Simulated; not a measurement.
## GaSb2: single-point calculation

The run: single-point calculation of GaSb2 (P6₃/mmc, 6 atoms in the cell). Method and program: DFT, PBE, plane waves, PAW.

The structure was made by swapping elements on the sites of another compound; it need not be a known phase. The run did not end well.

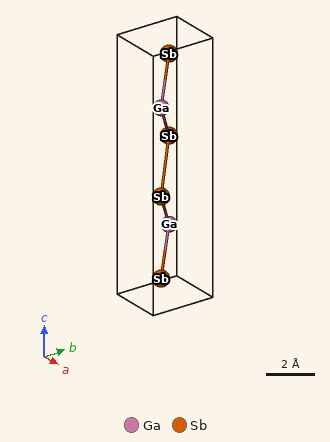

The structure as given in the input (ball-and-stick view of the cell of the calculation, seen slightly off an axis). Near neighbours in the crystal (not all of them lie inside the picture): Ga has 6 Sb at 2.95 Å; Sb has 3 Ga at 2.95 Å and 3 Sb at 3.13 Å.

The input:
```yaml
crystal:
  lattice:
    - [4.0702565058, 0.0, 0.0]
    - [-2.0351282529, 3.5249455339, 0.0]
    - [0.0, 0.0, 11.2354703109]
  atoms:
    - { symbol: Ga, position: [0.3333333333, 0.6666666667, 0.25], spin: -1.0 }
    - { symbol: Ga, position: [0.6666666667, 0.3333333333, 0.75], spin: 0.5 }
    - { symbol: Sb, position: [0.3333333333, 0.6666666667, 0.5918859729], spin: -1.0 }
    - { symbol: Sb, position: [0.6666666667, 0.3333333333, 0.0918859729], spin: 1.0 }
    - { symbol: Sb, position: [0.3333333333, 0.6666666667, 0.9081140271], spin: 2.0 }
    - { symbol: Sb, position: [0.6666666667, 0.3333333333, 0.4081140271], spin: 4.0 }
basis:
  ecutwfc: 420
kpoints:
  mp_grid: { grid: [12, 12, 4] }
hamiltonian:
  xc: pbe
scf:
  occupations: { method: gaussian, width: 0.1 }
  mixing: { preconditioner: kerker }
output:
  forces: true
  eigenvalues: true
  stress: true
magnetization:
  spin_polarized: true
```

Hardware: 1 thread of Intel Xeon @ 2.90GHz (Ice Lake), 192 GiB of memory available, shared host.

Launched with:
```bash
dft run input.yaml --threads 1 --pin off --max-ram 2560MiB --backend cpu --events-out ev --progress --plain --runs-dir out
```

The program's output:
```
Engine: dft, x86_64-unknown-linux-gnu
Pseudopotentials: kind: paw
Pseudopotential: Ga, paw, valence charge 13, recommended cutoff 420 eV (normal), Ga.paw
Pseudopotential: Sb, paw, valence charge 15, recommended cutoff 420 eV (normal), Sb.paw
Functional definition: PBE
  parameter kappa = 0.804
  parameter beta = 0.06672455060314922
  exchange = pbe_x(kappa = kappa, mu = beta*pi^2/3)
  correlation = pbe_c(beta = beta)
Crystal: 6 atoms, lattice volume = 161.200 Å³
Basis set: ecut = 420 eV, 3121 PW (Γ), exchange–correlation on 60×60×160 points (8 copies of the dense FFT grid, shifted against one another)
Bands: 58, of which v1, the nominal top of the filled ones, is band 43 counted from 1 (42 counted from 0)
Symmetry: 6 space group operations
Space group: P3m1 (ITA 156), of the structure as read, at distance tolerance 5.4e-5 Å
Magnetic group: BNS 156.49 (UNI 1279), of the structure as read, at distance tolerance 5.4e-5 Å
k-points: 69 of 576 (time reversal used)
Non-local potential: Ga, projectors of the file, l = 0: 2, l = 1: 2, l = 2: 3, l = 3: 1
Non-local potential: Sb, projectors of the file, l = 0: 2, l = 1: 2, l = 2: 2, l = 3: 2
PAW form: soft (Blöchl's): semilocal exchange-correlation on the pseudo side does not see the compensation charge
PAW one-centre angular grid: Ga, 590 points (default); XC on 64 Gauss nodes
PAW one-centre angular grid: Sb, 590 points (default); XC on 64 Gauss nodes
Initial density: superposition of atomic densities (chi_scale 0.1, normalization cell)
Starting moments: Σ|m| = 9.5 μB on 6 of 6 sites
Initial wavefunctions: pseudopotential atomic-orbital guess
Functional: x = pbe(κ = 0.804, μ = 0.2195149727645171), c = pbe(β = 0.06672455060314922)
spin=Collinear: Kerker preconditioning applied to the charge; magnetization (m = ρ↑ − ρ↓) channel mixes plain (no charge-response kernel on spin).
iter 1 solved again at ethr=4.24e-4 eV; its pass at ethr=3.10e-3 eV (dr2=3.64e-1 eV) is discarded
SCF iter   1: F=—  HF=-33500.538533 eV  |F-HF|=—  |Δ(HF+E_count)|=         —  Δρ=1.15e-1 (↑1.15e-1 ↓1.13e-1)  dr2=3.77e-1  dr2_m=1.91e1  M=0.488 μB ∫|m|=0.913 μB  β_m=0.30  ethr=4.24e-4  ⟨swp⟩=1.9  Hψ=45388  notcnv=0
SCF iter   2: F=—  HF=-33501.852882 eV  |F-HF|=—  |Δ(HF+E_count)|=    1.31e0  Δρ=8.11e-2 (↑8.11e-2 ↓8.01e-2)  dr2=2.38e-1  dr2_m=9.55e0  M=0.374 μB ∫|m|=0.718 μB  β_m=0.30  ethr=4.24e-4  ⟨swp⟩=2.0  Hψ=9176  notcnv=0
SCF iter   3: F=—  HF=-33502.517149 eV  |F-HF|=—  |Δ(HF+E_count)|=   6.64e-1  Δρ=5.70e-2 (↑5.66e-2 ↓5.70e-2)  dr2=1.60e-2  dr2_m=4.77e0  M=0.295 μB ∫|m|=0.565 μB  β_m=0.30  ethr=2.77e-4  ⟨swp⟩=2.8  Hψ=14579  notcnv=0
SCF iter   4: F=—  HF=-33502.862388 eV  |F-HF|=—  |Δ(HF+E_count)|=   3.45e-1  Δρ=4.03e-2 (↑4.00e-2 ↓4.03e-2)  dr2=5.14e-3  dr2_m=2.38e0  M=0.230 μB ∫|m|=0.447 μB  β_m=0.30  ethr=1.86e-5  ⟨swp⟩=2.0  Hψ=12785  notcnv=0  defer=2
SCF iter   5: F=—  HF=-33503.043054 eV  |F-HF|=—  |Δ(HF+E_count)|=   1.81e-1  Δρ=2.84e-2 (↑2.84e-2 ↓2.84e-2)  dr2=2.08e-3  dr2_m=1.19e0  M=0.180 μB ∫|m|=0.354 μB  β_m=0.30  ethr=5.98e-6  ⟨swp⟩=2.0  Hψ=12317  notcnv=0  defer=3
SCF iter   6: F=—  HF=-33503.137615 eV  |F-HF|=—  |Δ(HF+E_count)|=   9.46e-2  Δρ=2.02e-2 (↑2.02e-2 ↓2.00e-2)  dr2=4.06e-4  dr2_m=5.97e-1  M=0.139 μB ∫|m|=0.282 μB  β_m=0.30  ethr=2.42e-6  ⟨swp⟩=2.0  Hψ=12959  notcnv=0  defer=4
SCF iter   7: F=—  HF=-33503.186923 eV  |F-HF|=—  |Δ(HF+E_count)|=   4.93e-2  Δρ=1.43e-2 (↑1.42e-2 ↓1.43e-2)  dr2=4.37e-5  dr2_m=2.99e-1  M=0.108 μB ∫|m|=0.224 μB  β_m=0.30  ethr=4.73e-7  ⟨swp⟩=2.5  Hψ=13800  notcnv=0  defer=4
Mixer restart at iter 7: flushing history
spin-set hold released at iteration 7 (site moments contracting): the magnetisation degrees of freedom join the quasi-Newton model from the next iteration; the mixer history was flushed
SCF iter   8: F=—  HF=-33503.213216 eV  |F-HF|=—  |Δ(HF+E_count)|=   2.63e-2  Δρ=1.01e-2 (↑1.01e-2 ↓1.01e-2)  dr2=3.39e-5  dr2_m=1.50e-1  M=0.084 μB ∫|m|=0.179 μB  β_m=0.65  ethr=5.08e-8  ⟨swp⟩=3.0  Hψ=14461  notcnv=0  defer=14
SCF iter   9: F=—  HF=-33503.244424 eV  |F-HF|=—  |Δ(HF+E_count)|=   3.12e-2  Δρ=3.72e-4 (↑3.67e-4 ↓3.72e-4)  dr2=6.40e-6  dr2_m=2.02e-4  M=0.012 μB ∫|m|=0.044 μB  β_m=0.82  ethr=3.94e-8  ⟨swp⟩=4.0  Hψ=16248  notcnv=0  defer=49
SCF iter  10: F=—  HF=-33503.244963 eV  |F-HF|=—  |Δ(HF+E_count)|=   5.39e-4  Δρ=1.70e-4 (↑1.68e-4 ↓1.70e-4)  dr2=4.15e-6  dr2_m=4.16e-5  M=0.005 μB ∫|m|=0.021 μB  β_m=0.91  ethr=7.44e-9  ⟨swp⟩=3.0  Hψ=15231  notcnv=0  defer=179
SCF iter  11: F=—  HF=-33503.245121 eV  |F-HF|=—  |Δ(HF+E_count)|=   1.58e-4  Δρ=5.19e-5 (↑5.08e-5 ↓5.19e-5)  dr2=7.66e-6  dr2_m=1.04e-6  M=0.000 μB ∫|m|=0.004 μB  β_m=0.71  ethr=4.83e-9  ⟨swp⟩=3.0  Hψ=15098  notcnv=0  defer=207
SCF iter  12: F=—  HF=-33503.245112 eV  |F-HF|=—  |Δ(HF+E_count)|=   8.95e-6  Δρ=1.31e-5 (↑1.31e-5 ↓1.24e-5)  dr2=2.95e-7  dr2_m=2.27e-7  M=-0.000 μB ∫|m|=0.002 μB  β_m=0.85  ethr=4.83e-9  ⟨swp⟩=2.0  Hψ=10689  notcnv=0  defer=223
SCF iter  13: F=—  HF=-33503.245113 eV  |F-HF|=—  |Δ(HF+E_count)|=   9.22e-7  Δρ=2.42e-6 (↑2.42e-6 ↓2.20e-6)  dr2=7.05e-8  dr2_m=5.25e-9  M=-0.000 μB ∫|m|=0.000 μB  β_m=0.93  ethr=1.16e-10  ⟨swp⟩=10.4  Hψ=36995  notcnv=0
```

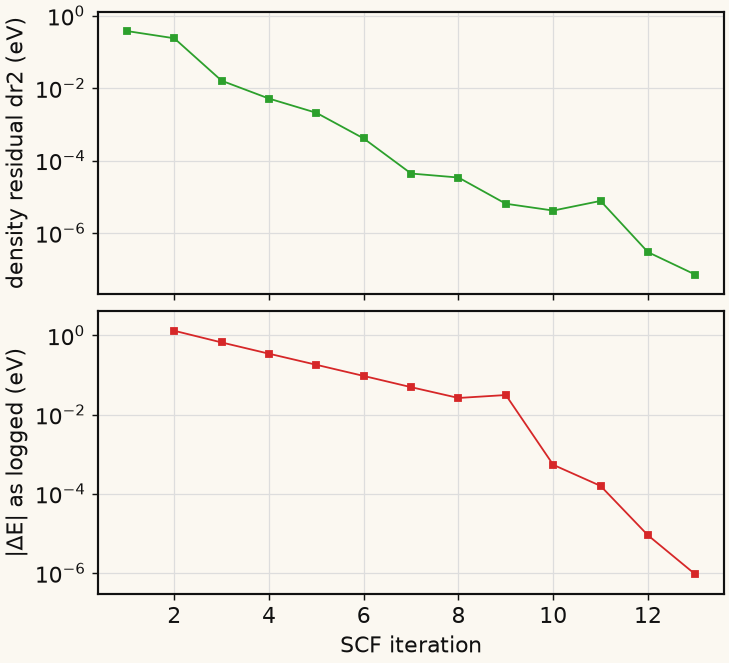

Convergence of the self-consistent field: density residual dr2 and size of the energy change against the SCF iteration. The run ended after 13 iterations.

```
Error: SIGTERM received: cancelled by the caller after 13 completed SCF iterations
```

Outcome:

```csv
quantity,value
outcome,stopped at the time limit
space group (tolerance 0.01 Å),P6₃/mmc (194)
wall time,2.2 min
peak memory,1.1 GiB
```

Diagnosis:

Settings chosen away from the usual ones: magnetization set to {"spin_polarized": true}; scf.mixing.preconditioner set to kerker. The run was cut off by its time limit, so the output is incomplete.
